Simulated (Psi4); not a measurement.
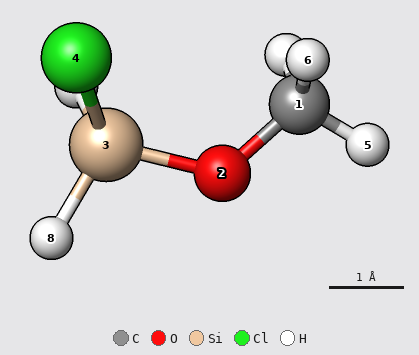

The structure (ball-and-stick view, seen at a tilt; atoms are numbered from 1 in the order of the input).

## Single-point calculation of CH₅ClOSi

The run: single-point calculation of CH₅ClOSi, SMILES CO[SiH2]Cl. Method and program: wB97X-D/cc-pVDZ, RKS (Psi4 1.11).

The geometry comes from this level: PBE0-D4/def2-TZVP.

Input (ch5closi.inp):
```
memory 1.6 GB

molecule {
  0 1
  C     -0.841000     0.987400     0.447000
  O      0.418200     0.685500    -0.117200
  Si     0.891200    -0.804900    -0.562600
  Cl     0.958100    -2.072600     1.056300
  H     -0.939900     2.072400     0.489700
  H     -0.920800     0.584000     1.460600
  H     -1.659100     0.583600    -0.159700
  H      2.251500    -0.671700    -1.115300
  H     -0.069600    -1.410100    -1.515800
  symmetry c1
}

set basis cc-pVDZ
set scf_type df
set level_shift 0.5

energy('wb97x-d')
print_variables()
```

Hardware: 1 thread of Intel Xeon @ 2.50GHz (Skylake/Cascade Lake), 16 GiB of memory available, shared host.

Command:
```bash
psi4 -n 1 ch5closi.inp ch5closi.out
```

The program's output:
```
Psi4 1.11 release

   => Loading Basis Set <=

    Name: CC-PVDZ
    Role: ORBITAL
    Keyword: BASIS

   => WB97X-D: Empirical Dispersion <=

    Chai and Head-Gordon Dispersion Correction

        s6 =       1.000000

         ---------------------------------------------------------
                                   SCF
                              RKS Reference
                        1 Threads,   1525 MiB Core
         ---------------------------------------------------------

  ==> Geometry <==

    Molecular point group: c1
    Full point group: C1

    Geometry (in Angstrom), charge = 0, multiplicity = 1:

       Center              X                  Y                   Z               Mass
    ------------   -----------------  -----------------  -----------------  -----------------
         C           -1.400340488724     1.727289864914     0.198613416907    12.000000000000
         O           -0.141140488724     1.425389864914    -0.365586583093    15.994914619570
         SI           0.331859511276    -0.065010135086    -0.810986583093    27.976926534650
         CL           0.398759511276    -1.332710135086     0.807913416907    34.968852682000
         H           -1.499240488724     2.812289864914     0.241313416907     1.007825032230
         H           -1.480140488724     1.323889864914     1.212213416907     1.007825032230
         H           -2.218440488724     1.323489864914    -0.408086583093     1.007825032230
         H            1.692159511276     0.068189864914    -1.363686583093     1.007825032230
         H           -0.628940488724    -0.670210135086    -1.764186583093     1.007825032230

  Running in c1 symmetry.

  Rotational constants: A =      0.28873  B =      0.08966  C =      0.07326 [cm^-1]
  Rotational constants: A =   8655.89163  B =   2687.88837  C =   2196.38674 [MHz]
  Nuclear repulsion =  223.094827653796273

  Charge       = 0
  Multiplicity = 1
  Electrons    = 50
  Nalpha       = 25
  Nbeta        = 25

  ==> Algorithm <==

  SCF Algorithm Type is DF.
  DIIS enabled.
  MOM disabled.
  Fractional occupation disabled.
  Guess Type is SAD.
  Energy threshold   = 1.00e-06
  Density threshold  = 1.00e-06
  Integral threshold = 1.00e-12

  ==> Primary Basis <==

  Basis Set: CC-PVDZ
    Blend: CC-PVDZ
    Number of shells: 43
    Number of basis functions: 89
    Number of Cartesian functions: 93
    Spherical Harmonics?: true
    Max angular momentum: 2

  ==> DFT Potential <==

   => LibXC <=

    Version 7.1.2

   => Composite Functional: WB97X-D <=

    wB97X-D Hyb-GGA Exchange-Correlation Functional

    Deriv               =              1
    GGA                 =           TRUE
    Meta                =          FALSE

    Exchange Hybrid     =           TRUE
    MP2 Hybrid          =          FALSE

   => Exchange-Correlation Functionals <=

    1.0000   wB97X-D range-separated functional

   => Exact (HF) Exchange <=

    0.7780            HF,LR [omega = 0.2000]
    0.2220               HF

   => LibXC Density Thresholds  <==

    XC_HYB_GGA_XC_WB97X_D:  1.00E-14

   => Molecular Quadrature <=

    Radial Scheme          =       TREUTLER
    Pruning Scheme         =           NONE
    Nuclear Scheme         =       TREUTLER

    Blocking Scheme        =         OCTREE
    BS radius alpha        =              1
    Pruning alpha          =              1
    Radial Points          =             75
    Spherical Points       =            302
    Total Points           =         193207
    Total Blocks           =           1494
    Max Points             =            256
    Max Functions          =             89
    Weights Tolerance      =       1.00E-15

   => Loading Basis Set <=

    Name: (CC-PVDZ AUX)
    Role: JKFIT
    Keyword: DF_BASIS_SCF

  ==> Integral Setup <==

  DFHelper Memory: AOs need 0.088 GiB; user supplied 0.689 GiB.
  SCF_SUBTYPE=INCORE selected. In-core MEM_DF algorithm will be used.
  Using in-core AOs.

  ==> MemDFJK: Density-Fitted J/K Matrices <==

    J tasked:                   Yes
    K tasked:                   Yes
    wK tasked:                  Yes
    Omega:                2.000E-01
    Memory [MiB]:               705
    Algorithm:                 Core
    Schwarz Cutoff:           1E-12
    Mask sparsity (%):       0.0757
    Fitting Condition:        1E-10

   => Auxiliary Basis Set <=

  Basis Set: (CC-PVDZ AUX)
    Blend: CC-PVDZ-JKFIT
    Number of shells: 165
    Number of basis functions: 479
    Number of Cartesian functions: 547
    Spherical Harmonics?: true
    Max angular momentum: 3

  Cached 100.0% of DFT collocation blocks in 0.429 [GiB].

  Minimum eigenvalue in the overlap matrix is 1.1663453191E-02.
  Reciprocal condition number of the overlap matrix is 2.3601121886E-03.
    Using symmetric orthogonalization.

  ==> Pre-Iterations <==

  SCF Guess: Superposition of Atomic Densities via on-the-fly atomic UHF (no occupation information).

   -------------------------
    Irrep   Nso     Nmo
   -------------------------
     A         89      89
   -------------------------
    Total      89      89
   -------------------------

  ==> Iterations <==

                           Total Energy        Delta E     RMS |[F,P]|

   @DF-RKS iter SAD:  -865.52557919337278   -8.65526e+02   0.00000e+00
   @DF-RKS iter   1:  -865.94455147441329   -4.18972e-01   5.75375e-03 DIIS/ADIIS
   @DF-RKS iter   2:  -865.93990745059921    4.64402e-03   6.35050e-03 DIIS/ADIIS
   @DF-RKS iter   3:  -866.06059301911716   -1.20686e-01   7.42893e-04 DIIS/ADIIS
   @DF-RKS iter   4:  -866.06232115161288   -1.72813e-03   2.04172e-04 DIIS/ADIIS
   @DF-RKS iter   5:  -866.06249683176793   -1.75680e-04   4.60730e-05 DIIS
   @DF-RKS iter   6:  -866.06250682073858   -9.98897e-06   7.01649e-06 DIIS
   @DF-RKS iter   7:  -866.06250715862745   -3.37889e-07   2.10564e-06 DIIS
   @DF-RKS iter   8:  -866.06250718720025   -2.85728e-08   3.63066e-07 DIIS
  Energy and wave function converged.

  ==> Post-Iterations <==

   Electrons on quadrature grid:
      Ntotal   =   50.0000111362 ; deviation = 1.114e-05

    Orbital Energies [Eh]
    ---------------------

    Doubly Occupied:

       1A   -101.702805     2A    -66.347323     3A    -19.276499
       4A    -10.355533     5A     -9.577112     6A     -7.321644
       7A     -7.315922     8A     -7.315542     9A     -5.455124
      10A     -3.801728    11A     -3.799455    12A     -3.797293
      13A     -1.135591    14A     -0.924014    15A     -0.799339
      16A     -0.644672    17A     -0.555662    18A     -0.553484
      19A     -0.548713    20A     -0.471733    21A     -0.465086
      22A     -0.421786    23A     -0.405359    24A     -0.390867
      25A     -0.382694

    Virtual:

      26A      0.101690    27A      0.110157    28A      0.145233
      29A      0.159086    30A      0.177498    31A      0.208367
      32A      0.219233    33A      0.248563    34A      0.336113
      35A      0.347472    36A      0.371045    37A      0.411388
      38A      0.429009    39A      0.462184    40A      0.493644
      41A      0.504529    42A      0.545111    43A      0.574752
      44A      0.603970    45A      0.656177    46A      0.677545
      47A      0.692239    48A      0.716623    49A      0.723652
      50A      0.757987    51A      0.796032    52A      0.816258
      53A      0.824374    54A      0.894918    55A      0.914625
      56A      0.941062    57A      0.955454    58A      0.958150
      59A      1.031614    60A      1.057103    61A      1.155063
      62A      1.239428    63A      1.281339    64A      1.333690
      65A      1.436978    66A      1.479262    67A      1.489022
      68A      1.554081    69A      1.611910    70A      1.675346
      71A      1.693567    72A      1.711729    73A      1.745994
      74A      1.762612    75A      1.820481    76A      1.924309
      77A      1.971977    78A      2.072796    79A      2.138324
      80A      2.150148    81A      2.218382    82A      2.476585
      83A      2.484002    84A      2.521264    85A      2.817170
      86A      2.915985    87A      3.052992    88A      3.210045
      89A      3.249107

    Final Occupation by Irrep:
              A
    DOCC [    25 ]
    NA   [    25 ]
    NB   [    25 ]

  @DF-RKS Final Energy:  -866.06250718720025

   => Energetics <=

    Nuclear Repulsion Energy =            223.0948276537962727
    One-Electron Energy =               -1638.6830754020761560
    Two-Electron Energy =                 596.3626773487544597
    DFT Exchange-Correlation Energy =     -46.8340190318458198
    Empirical Dispersion Energy =          -0.0029177558290233
    VV10 Nonlocal Energy =                  0.0000000000000000
    Total Energy =                       -866.0625071872002536

Computation Completed

Properties will be evaluated at   0.000000,   0.000000,   0.000000 [a0]

Properties computed using the SCF density matrix

 Multipole Moments:

 ------------------------------------------------------------------------------------
     Multipole            Electronic (a.u.)      Nuclear  (a.u.)        Total (a.u.)
 ------------------------------------------------------------------------------------

 L = 1.  Multiply by 2.5417464519 to convert [e a0] to [Debye]
 Dipole X            :          3.7435351           -4.2345445           -0.4910094
 Dipole Y            :         -5.4335207            5.7793366            0.3458160
 Dipole Z            :          2.4464616           -2.7112452           -0.2647835
 Magnitude           :                                                    0.6563454

 ------------------------------------------------------------------------------------

	total time  =          9 seconds =       0.15 minutes

  Variable Map:
  ----------------------------------------------------------------------------
  "CURRENT ENERGY"                       =>    -866.062507187200
  "CURRENT REFERENCE ENERGY"             =>    -866.062507187200
  "DD SOLVATION ENERGY"                  =>       0.000000000000
  "DFT FUNCTIONAL TOTAL ENERGY"          =>    -866.059589431371
  "DFT TOTAL ENERGY"                     =>    -866.062507187200
  "DFT VV10 ENERGY"                      =>       0.000000000000
  "DFT XC ENERGY"                        =>     -46.834019031846
  "DISPERSION CORRECTION ENERGY"         =>      -0.002917755829
  "GRID ELECTRONS ALPHA"                 =>      25.000005568093
  "GRID ELECTRONS BETA"                  =>      25.000005568093
  "GRID ELECTRONS TOTAL"                 =>      50.000011136185
  "NUCLEAR REPULSION ENERGY"             =>     223.094827653796
  "ONE-ELECTRON ENERGY"                  =>   -1638.683075402076
  "PCM POLARIZATION ENERGY"              =>       0.000000000000
  "PE ENERGY"                            =>       0.000000000000
  "SCF ITERATION ENERGY"                 =>    -866.062507187200
  "SCF ITERATIONS"                       =>       8.000000000000
  "SCF TOTAL ENERGY"                     =>    -866.062507187200
  "TWO-ELECTRON ENERGY"                  =>     596.362677348754
  "WB97X-D DISPERSION CORRECTION ENERGY" =>      -0.002917755829
  "XC GRID RADIAL POINTS"                =>      75.000000000000
  "XC GRID SPHERICAL POINTS"             =>     302.000000000000
  "XC GRID TOTAL POINTS"                 =>  193207.000000000000

  Array Variable Map:
  ----------------------------------------------------------------------------
  "CURRENT DIPOLE"                       =>      -0.491009406471 ... -0.264783543625 1 by 3
  "SCF DIPOLE"                           =>      -0.491009406471 ... -0.264783543625 1 by 3
  "SCF TOTAL ENERGIES"                   =>    -865.525579193373 ... -866.062507187200 1 by 9

    Psi4 run time: 0:00:08.75
```

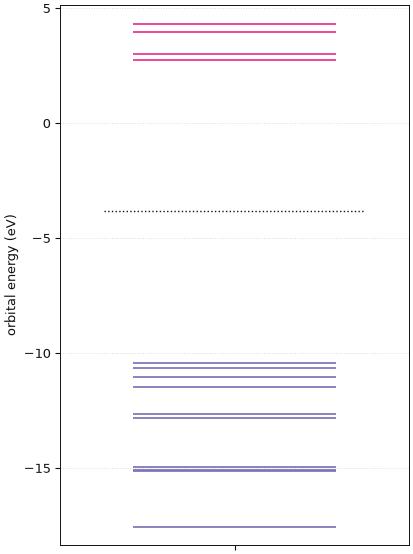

Orbital energies near the frontier; the dotted line parts filled from empty levels, and levels within 0.02 eV of each other stand side by side. Highest filled −10.41 eV, lowest empty 2.77 eV, 13.18 eV apart.

Results in brief:

```tsv
quantity	value
outcome	converged
total energy	−866.062507 hartree
dispersion energy	−0.002918 hartree
basis functions	89
HOMO	−10.41 eV
LUMO	2.77 eV
dipole moment	1.67 D
wall time	10 s
peak memory	0.77 GiB
```
